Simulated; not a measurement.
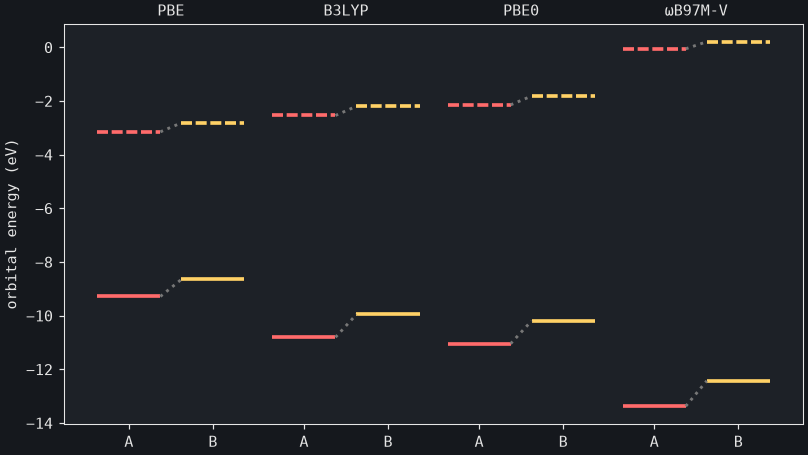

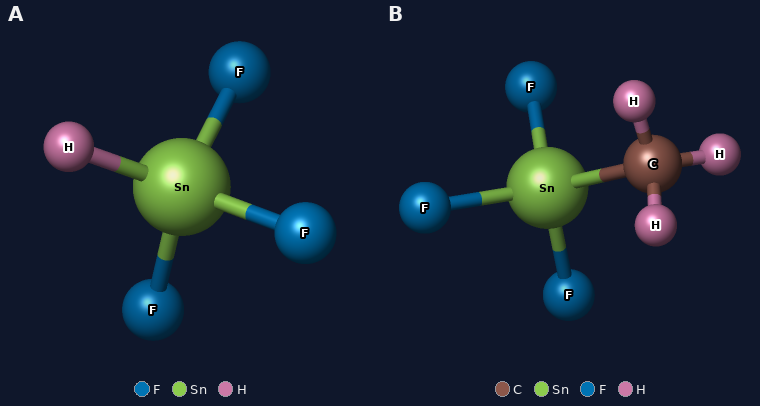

One change: A, SnHF₃ (SMILES [F][SnH]([F])[F]), becomes B, CH₃F₃Sn (SMILES [CH3][Sn]([F])([F])[F]). H on Sn is replaced by CH₃. HOMO (solid) and LUMO (dashed) computed in def2-TZVPP at PBE0-D4/def2-TZVP geometries, both minima by their frequencies, gas phase. Empty levels above zero depend strongly on the basis.

> What does the change do to HOMO and LUMO?

PBE: the HOMO rises by 0.64 eV, the LUMO rises by 0.33 eV, and the separation goes from 6.13 to 5.83 eV. B3LYP: the HOMO rises by 0.85 eV, the LUMO rises by 0.35 eV, and the separation goes from 8.26 to 7.76 eV. PBE0: the HOMO rises by 0.85 eV, the LUMO rises by 0.33 eV, and the separation goes from 8.90 to 8.38 eV. ωB97M-V: the HOMO rises by 0.95 eV, the LUMO rises by 0.26 eV, and the separation goes from 13.32 to 12.64 eV.

> Do the functionals agree on the effect?

They agree on the direction for both levels; the HOMO shift lies between 0.64 and 0.95 eV and the LUMO shift between 0.26 and 0.35 eV, while the separations themselves differ by up to 7.2 eV between functionals.

Caveats: core potentials past krypton; spin-orbit coupling is left out, and with Sn it can shift these values.
